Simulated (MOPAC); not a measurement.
**C2HCl3 (trichloroethylene): PM6-D3H4X**

Aim: the vertical ionisation energy of C2HCl3 (trichloroethylene) at PM6-D3H4X, from 2 runs. 

The calculation is run with MOPAC 23.2.5.

16 further runs of the same task are left out: 16 set aside as unsound or not needed.

## (1) The structure to begin with

The species is C2HCl3 (6 atoms), meant as a singlet with charge 0. SMILES: `ClC=C(Cl)Cl`. Geometry: optimised at PM6-D3H4X.

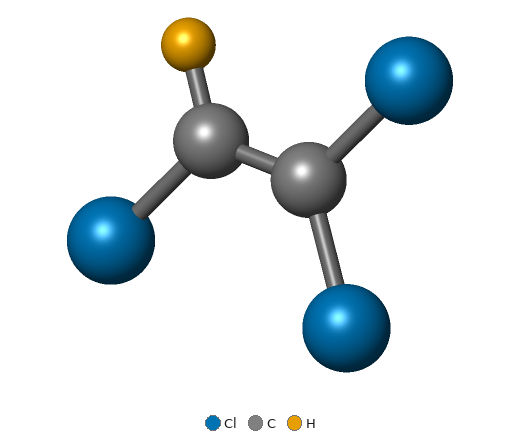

The structure, seen from a chosen angle (chlorine blue, carbon grey, hydrogen amber).

## (2) Vibrational wavenumbers at PM6-D3H4X

mol.mop

```
PM6-D3H4X SINGLET THERMO(298,398,100) FORCE CHARGE=0 THREADS=1 AUX(PRECISION=6)


Cl    -0.096966 +1    -1.854492 +1     1.037294 +1
C      0.285423 +1    -0.236915 +1     0.640738 +1
C     -0.158842 +1     0.329753 +1    -0.483488 +1
Cl    -1.131743 +1    -0.441204 +1    -1.641044 +1
Cl     0.220665 +1     1.945648 +1    -0.884492 +1
H      0.911434 +1     0.277327 +1     1.374192 +1
```

The run is started by

```bash
$ mopac mol.mop
```

mol.out:

```text
MOPAC v23.2.5
PM6-D3H4X CALCULATION RESULTS
[...]
           Empirical Formula: C2 H Cl3  =     6 atoms
      MOLECULAR POINT GROUP   :   Cs
[...]
 DIPOLE           X         Y         Z       TOTAL
 POINT-CHG.     0.401    -0.977     0.000     1.056
 HYBRID        -0.027     0.222     0.000     0.224
 SUM            0.374    -0.755     0.000     0.842
          GRADIENT NORM =   0.08359
[...]
          ZERO POINT ENERGY      14.909 KCAL/MOL
[...]
 FREQUENCY           123.13         C 2 -- C 3         +21.6% (184.8%)      0.0%
[...]
 FREQUENCY           175.12         Cl1 -- C 2         +43.5% (195.8%)      0.0%
[...]
 FREQUENCY           916.61         C 3 -- Cl5         +34.7% ( 94.4%)     92.6%
[...]
 FREQUENCY          1223.06         C 2 -- H 6         +84.0% ( 95.1%)      0.3%
[...]
 FREQUENCY          1742.17         C 2 -- C 3         +46.4% (100.0%)     99.9%
[...]
 FREQUENCY          2713.87         C 2 -- H 6         +97.9% (100.0%)     99.9%
[...]
   TEMP. (K)   PARTITION FUNCTION   H.O.F.    ENTHALPY  HEAT CAPACITY ENTROPY
                                   KCAL/MOL   CAL/MOLE    CAL/K/MOL  CAL/K/MOL
 298.00  VIB.     0.7613D+01                  1646.0886    11.0128     9.5575
         ROT.     0.3330D+06                   888.2803     2.9808    28.2499
         INT.     0.2535D+07                  2534.3689    13.9936    37.8074
         TRA.     0.1456D+28                  1480.4672     4.9680    40.5295
         TOT.                       -5.387    4014.8360    18.9616    78.3369
 298.00  VIB.     0.7613D+01                  1646.0886    11.0128     9.5575
         ROT.     0.3330D+06                   888.2803     2.9808    28.2499
[...]
           FORCE CONSTANT IN CARTESIAN COORDINATES (Millidynes/A)
    ATOM   CHEMICAL       X               Y               Z
   NUMBER   SYMBOL  FORCE CONSTANT  FORCE CONSTANT  FORCE CONSTANT
      1      Cl        4.569251        0.400402        0.148030
      2       C        7.588329       11.173182        1.517869
      3       C        7.193119       10.599352        1.264059
      4      Cl        1.251635        4.028293        0.154531
      5      Cl        4.688122        0.590381        0.146981
      6       H        1.352499        3.585830        0.318256
[...]
 * JOB ENDED NORMALLY *
[...]
```

Wall time 0.36 s (1 thread of Arm Neoverse N1, shared host).

## (3) The doublet cation: the energy at PM6-D3H4X

mol.mop

```
PM6-D3H4X UHF 1SCF DISP CHARGE=1 AUX(PRECISION=6) T=10M THREADS=1
C2HCl3

Cl -0.096966 1 -1.854492 1 1.037294 1
C 0.285423 1 -0.236915 1 0.640738 1
C -0.158842 1 0.329753 1 -0.483488 1
Cl -1.131743 1 -0.441204 1 -1.641044 1
Cl 0.220665 1 1.945648 1 -0.884492 1
H 0.911434 1 0.277327 1 1.374192 1
```

The run is started by

```bash
$ mopac mol.mop
```

mol.out, cut to the lines that bear on the results:

```text
MOPAC v23.2.5
PM6-D3H4X CALCULATION RESULTS
[...]
           Empirical Formula: C2 H Cl3  =     6 atoms
      MOLECULAR POINT GROUP   :   Cs
[...]
     SCF FIELD WAS ACHIEVED
[...]
                              SUM =        213.09397 KCAL/MOL = FINAL HEAT OF FORMATION
          TOTAL ENERGY            =      -1011.97712 EV
          ELECTRONIC ENERGY       =      -2920.58459 EV
          CORE-CORE REPULSION     =       1908.60748 EV
          COSMO AREA              =        129.47 SQUARE ANGSTROMS
          COSMO VOLUME            =        118.78 CUBIC ANGSTROMS
          IONIZATION POTENTIAL    =         15.608270 EV
          ALPHA SOMO LUMO (EV)    =        -15.608 -6.655
          BETA  SOMO LUMO (EV)    =        -16.189 -9.059
          NO. OF ALPHA ELECTRONS  =         15
          NO. OF BETA  ELECTRONS  =         14
          MOLECULAR WEIGHT        =        131.3889         POINT GROUP:  Cs
[...]
                             CARTESIAN COORDINATES
   1   Cl       -0.096966000    -1.854492000     1.037294000
   2    C        0.285423000    -0.236915000     0.640738000
   3    C       -0.158842000     0.329753000    -0.483488000
   4   Cl       -1.131743000    -0.441204000    -1.641044000
   5   Cl        0.220665000     1.945648000    -0.884492000
   6    H        0.911434000     0.277327000     1.374192000
           Empirical Formula: C2 H Cl3  =     6 atoms
      MOLECULAR POINT GROUP   :   Cs
[...]
              NET ATOMIC CHARGES AND DIPOLE CONTRIBUTIONS
  ATOM NO.   TYPE          CHARGE      No. of ELECS.   s-Pop       p-Pop       d-Pop
    1         Cl           0.313879        6.6861     1.99006     4.68831     0.00775
    2          C          -0.094033        4.0940     1.16092     2.93311
    3          C           0.026051        3.9739     1.15741     2.81654
    4         Cl           0.255967        6.7440     1.99103     4.74483     0.00818
    5         Cl           0.253670        6.7463     1.99141     4.74700     0.00792
    6          H           0.244467        0.7555     0.75553
 DIPOLE           X         Y         Z       TOTAL
 POINT-CHG.     0.870    -0.091     1.541     1.772
 HYBRID        -0.147    -0.085    -0.196     0.259
 SUM            0.723    -0.176     1.345     1.537
[...]
                    (S**2)  =    0.758108
[...]
 * JOB ENDED NORMALLY *
[...]
```

Run time: 0.06 s. Hardware: 1 thread of Arm Neoverse N1, shared host.

## (4) What came out

Level: PM6-D3H4X.

| quantity | value |
| --- | --- |
| run 2, PM6-D3H4X: heat of formation | -5.4 kcal/mol |
| run 2, PM6-D3H4X: lowest harmonic wavenumber | 123 cm⁻¹ |
| run 2, PM6-D3H4X: highest harmonic wavenumber | 2714 cm⁻¹ |
| run 2, PM6-D3H4X: zero-point energy | 62.4 kJ/mol |
| doublet cation: total energy | -37.18947 Eh |
| doublet cation: HOMO energy (over α and β) | -15.61 eV |
| doublet cation: LUMO energy (over α and β) | -9.06 eV |
| doublet cation: dispersion energy | -1.18 kJ/mol |
| doublet cation: heat of formation | 213.1 kcal/mol |
| doublet cation: ⟨S²⟩ | 0.758 |
| vertical ionisation energy (to the doublet cation) | 9.474 eV |

The vertical ionisation energy comes to 9.47 eV (914 kJ/mol). All 12 modes (run 2, PM6-D3H4X) are real, so the shape is a minimum at this level.
